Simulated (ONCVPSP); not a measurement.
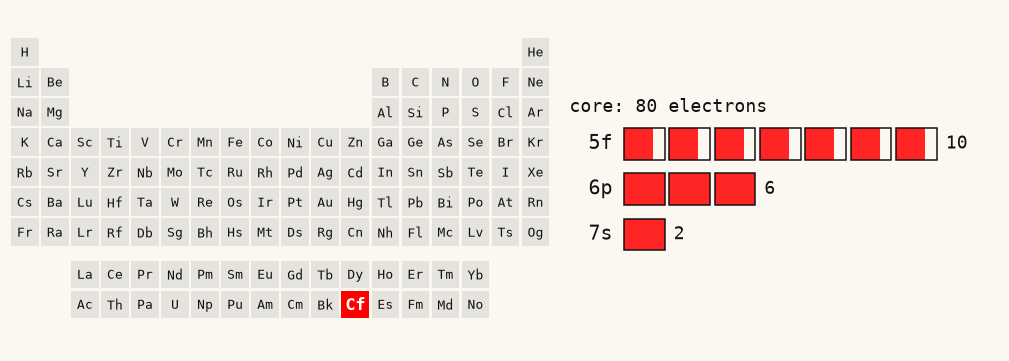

Fig. 1: Left, the place of californium in the periodic table; right, the valence shells of the reference configuration: a box for each of the 2l + 1 orbitals, shaded by the share of the shell that is filled, with the electron count at the right.

## Pseudopotential generation, with input and output: Cf

System: californium (Cf, Z = 98), core [Xe] 4f14 5d10 6s2, reference valence 5f10 6p6 7s2, valence charge 18.
Method: ONCV potential, LDA (Perdew-Wang 92), scalar-relativistic, made with ONCVPSP 4.0.1.

### Input
```
# ATOM AND REFERENCE CONFIGURATION
# atsym  z   nc   nv     iexc    psfile
  Cf 98.00   14    3  -001012      upf
#
#   n    l    f
    1    0    2.00
    2    0    2.00
    2    1    6.00
    3    0    2.00
    3    1    6.00
    3    2   10.00
    4    0    2.00
    4    1    6.00
    4    2   10.00
    4    3   14.00
    5    0    2.00
    5    1    6.00
    5    2   10.00
    6    0    2.00
    5    3   10.00
    6    1    6.00
    7    0    2.00
#
# PSEUDOPOTENTIAL AND OPTIMIZATION
# lmax
    3
#
#   l,   rc,      ep,       ncon, nbas, qcut
    0    3.05    0.00    4    8    2.10
    1    2.55    0.00    4    7    5.40
    2    2.50    0.38    4    7    3.20
    3    1.50    0.00    4    9   12.20
#
# LOCAL POTENTIAL
# lloc, lpopt,  rc(5),   dvloc0
    4    5    1.25    6.00
#
# VANDERBILT-KLEINMAN-BYLANDER PROJECTORs
# l, nproj, debl
    0    2    3.30
    1    2    2.40
    2    2    3.50
    3    2    2.00
#
# MODEL CORE CHARGE
# icmod, fcfact, rcfact
    0    0.00    0.00
#
# LOG DERIVATIVE ANALYSIS
# epsh1, epsh2, depsh
   -2.00    5.00    0.02
#
# OUTPUT GRID
# rlmax, drl
    6.00    0.01
#
# TEST CONFIGURATIONS
# ncnf
    4
# nvcnf
#   n    l    f
    3
    5    3   10.00
    6    1    6.00
    7    0    1.00
#
    3
    5    3   10.00
    6    1    6.00
    7    0    0.00
#
    3
    5    3    9.00
    6    1    6.00
    7    0    0.00
#
    3
    5    3   10.00
    6    1    5.00
    7    0    2.00
#
```

Command:
```bash
oncvpsp.x < Cf.dat > Cf.out
```

### Output (extracts)
```
ONCVPSP  (Optimized Norm-Conservinng Vanderbilt PSeudopotential)
scalar-relativistic version 4.0.1

#   n    l    f        energy (Ha)
    1    0    2.00    -4.9882443E+03
    2    0    2.00    -9.5597400E+02
    2    1    6.00    -7.7399801E+02
    3    0    2.00    -2.4612617E+02
    3    1    6.00    -1.9641795E+02
    3    2   10.00    -1.5773547E+02
    4    0    2.00    -6.4916925E+01
    4    1    6.00    -4.8741788E+01
    4    2   10.00    -3.4027359E+01
    4    3   14.00    -1.8945391E+01
    5    0    2.00    -1.4799480E+01
    5    1    6.00    -9.6348084E+00
    5    2   10.00    -4.6473669E+00
    6    0    2.00    -2.0789964E+00
    5    3   10.00    -1.5529424E-01
    6    1    6.00    -8.9475169E-01
    7    0    2.00    -1.5345125E-01

Reference configufation results
  iterations    31
  all-electron total energy (Ha)   -3.29297364D+04

Begin loop to  construct optimized pseudo wave functions
and semi-local pseudopoentials for all angular momenta

   Wellstate for l =  0  n = 10
     eigenvalue =   3.1465
     asymptotic potential =   3.6465
     half-point radius =  5.0099

Calculating optimized projector #   1

 for l=   0

    Fraction of norm inside rc  0.295004
    Optimizing pswf for qcut=   2.09 a_B^-1,  ecut=   2.19 Ha
    Residual kinetic energy error=  7.85D-04 Ha

    Energy error per electron        Cutoff
         Ha          eV             Ha
         0.01000     0.27211        1.24
         0.00100     0.02721        2.25
         0.00010     0.00272        7.14
         0.00001     0.00027       16.17

Calculating optimized projector #   2

 for l=   0

    Fraction of norm inside rc  0.186394
    Optimizing pswf for qcut=   2.09 a_B^-1,  ecut=   2.19 Ha
    Residual kinetic energy error=  4.77D-01 Ha

    Energy error per electron        Cutoff
         Ha          eV             Ha
         0.01000     0.27211       19.23
         0.00100     0.02721       24.78
         0.00010     0.00272       27.79
         0.00001     0.00027       38.24

   Wellstate for l =  1  n =  8
     eigenvalue =   1.5052
     asymptotic potential =   2.0052
     half-point radius =  4.2271

Calculating optimized projector #   1

 for l=   1

    Fraction of norm inside rc  0.926204
    Optimizing pswf for qcut=   5.41 a_B^-1,  ecut=  14.61 Ha
    Residual kinetic energy error=  2.38D-07 Ha

    Energy error per electron        Cutoff
         Ha          eV             Ha
         0.01000     0.27211        4.66
         0.00100     0.02721        5.98
         0.00010     0.00272        7.57
         0.00001     0.00027       11.40

Calculating optimized projector #   2

 for l=   1

    Fraction of norm inside rc  0.228104
    Optimizing pswf for qcut=   5.41 a_B^-1,  ecut=  14.61 Ha
    Residual kinetic energy error=  2.68D-05 Ha

    Energy error per electron        Cutoff
         Ha          eV             Ha
         0.01000     0.27211        4.86
         0.00100     0.02721        8.73
         0.00010     0.00272       13.23
         0.00001     0.00027       19.82

WARNING wellstate: moderately localized bound state found for n= 6 l=  2
WARNING scattering state with energy  0.05000000
WARNING will be used for the first projector

   Wellstate for l =  2  n =  7
     eigenvalue =   0.0500
     asymptotic potential =   0.5500
     half-point radius = 30.5435

   Wellstate for l =  2  n =  9
     eigenvalue =   3.5500
     asymptotic potential =   4.0500
     half-point radius =  4.4251

Calculating optimized projector #   1

 for l=   2

    Fraction of norm inside rc  0.054832
    Optimizing pswf for qcut=   3.20 a_B^-1,  ecut=   5.13 Ha
    Residual kinetic energy error=  3.60D-04 Ha

    Energy error per electron        Cutoff
         Ha          eV             Ha
         0.01000     0.27211        2.49
         0.00100     0.02721        4.38
         0.00010     0.00272        6.30
         0.00001     0.00027       20.80

Calculating optimized projector #   2

 for l=   2

    Fraction of norm inside rc  0.166780
    Optimizing pswf for qcut=   3.20 a_B^-1,  ecut=   5.13 Ha
    Residual kinetic energy error=  2.70D-01 Ha

    Energy error per electron        Cutoff
         Ha          eV             Ha
         0.01000     0.27211        6.94
         0.00100     0.02721        9.53
         0.00010     0.00272       21.45
         0.00001     0.00027       34.40

   Wellstate for l =  3  n =  6
     eigenvalue =   1.8447
     asymptotic potential =   2.3447
     half-point radius =  2.5336

Calculating optimized projector #   1

 for l=   3

    Fraction of norm inside rc  0.768095
    Optimizing pswf for qcut=  12.19 a_B^-1,  ecut=  74.32 Ha
    Residual kinetic energy error=  6.47D-07 Ha

    Energy error per electron        Cutoff
         Ha          eV             Ha
         0.01000     0.27211       46.93
         0.00100     0.02721       55.62
         0.00010     0.00272       62.22
         0.00001     0.00027       67.58

Calculating optimized projector #   2

 for l=   3

    Fraction of norm inside rc  0.152040
    Optimizing pswf for qcut=  12.19 a_B^-1,  ecut=  74.32 Ha
    Residual kinetic energy error=  9.41D-07 Ha

    Energy error per electron        Cutoff
         Ha          eV             Ha
         0.01000     0.27211       46.52
         0.00100     0.02721       56.18
         0.00010     0.00272       63.46
         0.00001     0.00027       69.07

Construct Vanderbilt / Kleinmman-Bylander projectors

B matrix Hermiticity error, ll=   0
   1   2    1.2518E-04

  Orthonormal projector coefficients  9.8914E+00  1.3360E+00

B matrix Hermiticity error, ll=   1
   1   2   -2.9513E-04

  Orthonormal projector coefficients  6.1285E+00  9.5947E-01

B matrix Hermiticity error, ll=   2
   1   2   -6.5511E-05

  Orthonormal projector coefficients  5.1659E+00  8.0318E-01

B matrix Hermiticity error, ll=   3
   1   2    5.5933E-04

  Orthonormal projector coefficients -1.0153E+01 -3.0050E+00

Pseudoatom total energy  -98.199385

Diagnostic tests using Vanderbilt-Kleinman-Bylander pseudopotentials
  1 or more projectors used as specified by nproj input data

   l    rcore       rmatch      e in        delta e   norm test  slope test

   0   3.0595183   3.1524119  -0.1534513  -0.0000002   1.0000102   0.9999944
   0   3.0595183   3.1524119   3.1465488   0.0000375   0.9997881   0.9997881

   1   2.5568993   2.6345323  -0.8947517  -0.0000000   1.0000973   1.0000979
   1   2.5568993   2.6345323   1.5052483   0.0000170   1.0001667   1.0001667

   2   2.5114220   2.5876742   0.0500000   0.0000010   1.0000449   1.0000449
   2   2.5114220   2.5876742   3.5500000   0.0000523   1.0002154   1.0002154

   3   1.5013894   1.5469748  -0.1552942  -0.0000008   1.0002373   1.0002288
   3   1.5013894   1.5469748   1.8447058   0.0000302   1.0005052   1.0005052

 Testing for bound ghosts
   n   l    E NL Schr. Eq   E Basis Diag.   E Cutoff

       0                       -3.014515     27.81  WARNING - GHOST(-)
   1   0       -0.153451       -0.151550     27.81

   2   1       -0.894752       -0.894703     34.29

   3   2       -0.034569       -0.023068     40.83

   4   3       -0.155295       -0.153031    219.09

 Testing for highly-localized positive-energy ghosts
       l    <radius>/rc     E Basis Diag.   E Cutoff

       0        0.336384        2.935717     27.81  WARNING - GHOST(+)

Test configuration 0

   n   l     f        eae           eps        diff
   1   0  2.0000-4988.24427370
   2   0  2.0000 -955.97399825
   2   1  6.0000 -773.99801499
   3   0  2.0000 -246.12617469
   3   1  6.0000 -196.41795177
   3   2 10.0000 -157.73547377
   4   0  2.0000  -64.91692503
   4   1  6.0000  -48.74178755
   4   2 10.0000  -34.02735874
   4   3 14.0000  -18.94539138
   5   0  2.0000  -14.79947996
   5   1  6.0000   -9.63480841
   5   2 10.0000   -4.64736693
   6   0  2.0000   -2.07899644
   5   3 10.0000   -0.15529424   -0.15529508   -8.39D-07
   6   1  6.0000   -0.89475169   -0.89475172   -3.13D-08
   7   0  2.0000   -0.15345125   -0.15345145   -1.95D-07

    Total energies and differences
      AE_ref= -3.29297364D+04  AE_tst= -3.29297364D+04  dif=  0.00D+00
      PS_ref= -9.81993849D+01  PS_tst= -9.81993849D+01  dif= -3.98D-13
      PSP excitation error=  3.98D-13

Test configuration 1

   n   l     f        eae           eps        diff
   1   0  2.0000-4988.49086426
   2   0  2.0000 -956.21962783
   2   1  6.0000 -774.24366200
   3   0  2.0000 -246.37094588
   3   1  6.0000 -196.66271722
   3   2 10.0000 -157.98026678
   4   0  2.0000  -65.16184753
   4   1  6.0000  -48.98673719
   4   2 10.0000  -34.27230433
   4   3 14.0000  -19.19024071
   5   0  2.0000  -15.04453993
   5   1  6.0000   -9.88007888
   5   2 10.0000   -4.89305227
   6   0  2.0000   -2.32705449
   5   3 10.0000   -0.40153755   -0.39926690    2.27D-03
   6   1  6.0000   -1.14213098   -1.14087077    1.26D-03
   7   0  1.0000   -0.35506719   -0.35527702   -2.10D-04

    Total energies and differences
      AE_ref= -3.29297364D+04  AE_tst= -3.29294845D+04  dif=  2.52D-01
      PS_ref= -9.81993849D+01  PS_tst= -9.79471594D+01  dif=  2.52D-01
      PSP excitation error= -2.68D-04

Test configuration 2

   n   l     f        eae           eps        diff
   1   0  2.0000-4988.77393814
   2   0  2.0000 -956.50115726
   2   1  6.0000 -774.52521317
   3   0  2.0000 -246.65112922
   3   1  6.0000 -196.94288961
   3   2 10.0000 -158.26048264
   4   0  2.0000  -65.44223947
   4   1  6.0000  -49.26716478
   4   2 10.0000  -34.55272214
   4   3 14.0000  -19.47051077
   5   0  2.0000  -15.32505292
   5   1  6.0000  -10.16087819
   5   2 10.0000   -5.17441547
   6   0  2.0000   -2.61135478
   5   3 10.0000   -0.68314686   -0.67723218    5.91D-03
   6   1  6.0000   -1.42424379   -1.42126586    2.98D-03

    Total energies and differences
      AE_ref= -3.29297364D+04  AE_tst= -3.29290219D+04  dif=  7.15D-01
      PS_ref= -9.81993849D+01  PS_tst= -9.74836516D+01  dif=  7.16D-01
      PSP excitation error= -1.18D-03

Test configuration 3

   n   l     f        eae           eps        diff
   1   0  2.0000-4989.34518343
   2   0  2.0000 -957.08118788
   2   1  6.0000 -775.10480891
   3   0  2.0000 -247.24028889
   3   1  6.0000 -197.53206112
   3   2 10.0000 -158.84934925
   4   0  2.0000  -66.02967759
   4   1  6.0000  -49.85419632
   4   2 10.0000  -35.13972149
   4   3 14.0000  -20.05854750
   5   0  2.0000  -15.90903342
   5   1  6.0000  -10.74139024
   5   2 10.0000   -5.74759962
   6   0  2.0000   -3.13000655
   5   3  9.0000   -1.21685107   -1.20919726    7.65D-03
   6   1  6.0000   -1.90110024   -1.90086177    2.38D-04

    Total energies and differences
      AE_ref= -3.29297364D+04  AE_tst= -3.29280756D+04  dif=  1.66D+00
      PS_ref= -9.81993849D+01  PS_tst= -9.65458791D+01  dif=  1.65D+00
      PSP excitation error=  7.35D-03

Test configuration 4

   n   l     f        eae           eps        diff
   1   0  2.0000-4988.65571641
   2   0  2.0000 -956.37700925
   2   1  6.0000 -774.40150143
   3   0  2.0000 -246.52161623
   3   1  6.0000 -196.81338463
   3   2 10.0000 -158.13106561
   4   0  2.0000  -65.31295741
   4   1  6.0000  -49.13800613
   4   2 10.0000  -34.42351703
   4   3 14.0000  -19.34079861
   5   0  2.0000  -15.19598739
   5   1  6.0000  -10.03259196
   5   2 10.0000   -5.04714768
   6   0  2.0000   -2.47648860
   5   3 10.0000   -0.54842930   -0.55475409   -6.32D-03
   6   1  5.0000   -1.27282965   -1.27483835   -2.01D-03
   7   0  2.0000   -0.40532635   -0.40373383    1.59D-03

    Total energies and differences
      AE_ref= -3.29297364D+04  AE_tst= -3.29286592D+04  dif=  1.08D+00
      PS_ref= -9.81993849D+01  PS_tst= -9.71192860D+01  dif=  1.08D+00
      PSP excitation error= -2.90D-03
```

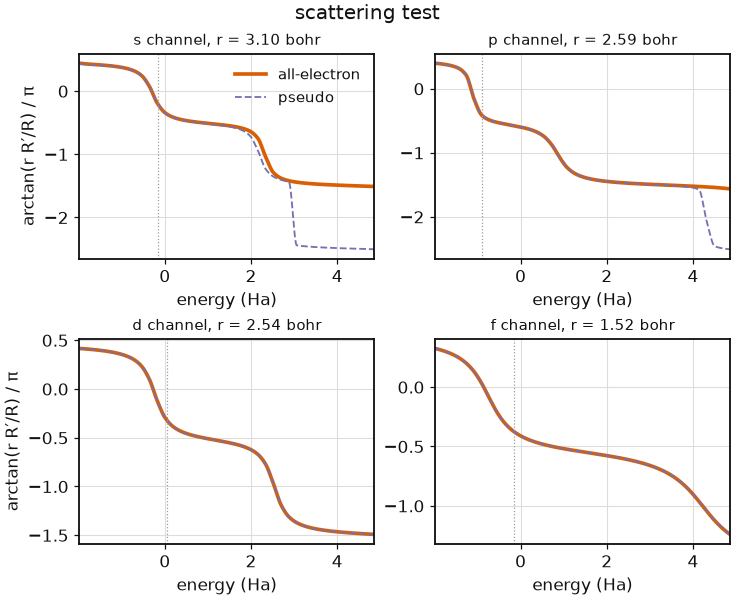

Fig. 2: Unwrapped phase arctan(r R′/R) in units of π against energy, all-electron (solid) and pseudo (dashed); the pseudo phase is matched to the all-electron one at the reference energy. Here R(r) is the radial function. A near-vertical step is a level narrower than the spacing of the points behind the curves. The dotted line marks the reference energy of the channel.

- Ghost states: Going away from the reference energies, the phases part by more than π/2 in: s at about 3.0 Ha (above its reference energy, pseudo phase lower, at the flagged ghost); p at about 4.3 Ha (above its reference energy, pseudo phase lower). Such a step is either a state that only one of the two atoms has or an ordinary level shifted in energy. The separate test gives: GHOST(-) flagged for s at -82.0 eV; GHOST(+) flagged for s at 79.9 eV. The bound ghosts lie below the range of the plot.
- First channel to depart above its reference energy: the s channel: its phase error passes 0.05 rad 1.7 Ha above its reference energy, against 4.8 Ha for p.
- Range over which the phases agree within 0.05 rad: s: up to about 1.5 Ha; p: up to about 3.9 Ha; d: over the whole range drawn; f: over the whole range drawn.

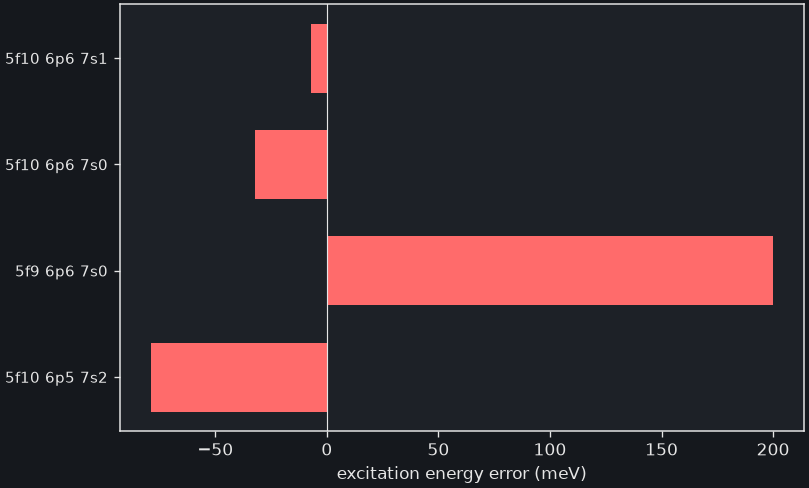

Fig. 3: Errors, all-electron minus pseudo, of the energies of valence configurations relative to the unpolarised reference 5f10 6p6 7s2.

- Worst configuration: 5f9 6p6 7s0 (charge +3): the error is +200 meV on an all-electron energy of +45.19 eV relative to the reference, or 0.44 %.
- Configurations within 10 meV and within 50 meV: 1 and 2 of 4.
- Errors in meV: 5f10 6p6 7s1: -7.3; 5f10 6p6 7s0: -32; 5f9 6p6 7s0: +200; 5f10 6p5 7s2: -79. The potential isn't sound: its ghost test gives GHOST(-) flagged for s at -82.0 eV; GHOST(+) flagged for s at 79.9 eV.

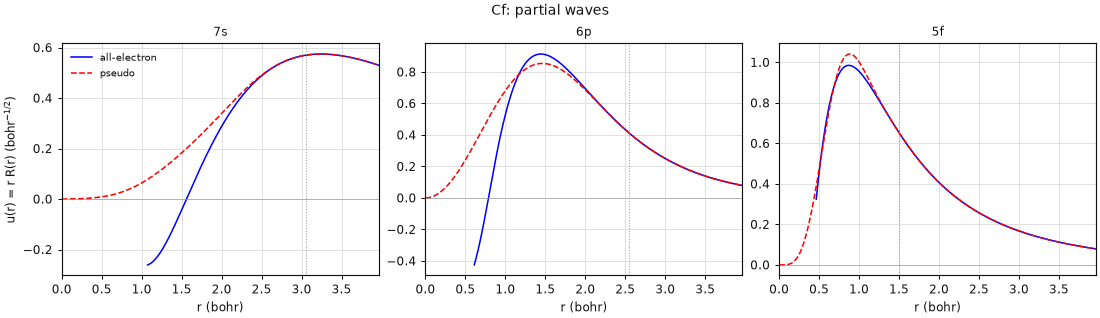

Fig. 4: Pseudo-waves (dashed) against the all-electron radial functions (solid). Dotted lines mark the matching radii. The innermost oscillations of some all-electron curves aren't drawn. Pseudo-waves: 7s has no node; 6p has no node; 5f has no node.

### Results in brief

- outcome: generated, with a ghost state
- cutoffs needed: 56 Ha and 62 Ha (the cutoffs at which the residual kinetic energy of the hardest occupied pseudo-wave falls to 1 and 0.1 mHa per electron)
- ghost test: GHOST(-) flagged for s at -82.0 eV; GHOST(+) flagged for s at 79.9 eV
- largest excitation error: +200 meV (all-electron minus pseudo) for 5f9 6p6 7s0, out of 4 test configurations
- clearest signs, in the scattering phases, of states that the all-electron atom lacks: s near 2.9 Ha
- range over which the phases arctan(r R′/R) at the test radius agree within 0.05 rad (a looser test near the poles than one of phase shifts): s: up to about 1.5 Ha; p: up to about 3.9 Ha; d: over the whole range computed; f: over the whole range computed
- hardware: 1 CPU thread, shared host
- wall time: 6.3 s

### Notes

The potential has a bound ghost state, so it can't be used as it stands. The scattering phases part by more than π/2 and stay apart in p from about 4.3 Ha: a level there is either far displaced or one that only the pseudo-atom has. Warnings of the program, in the generation or the tests: wellstate: moderately localized bound state found for n= 6 l= 2.
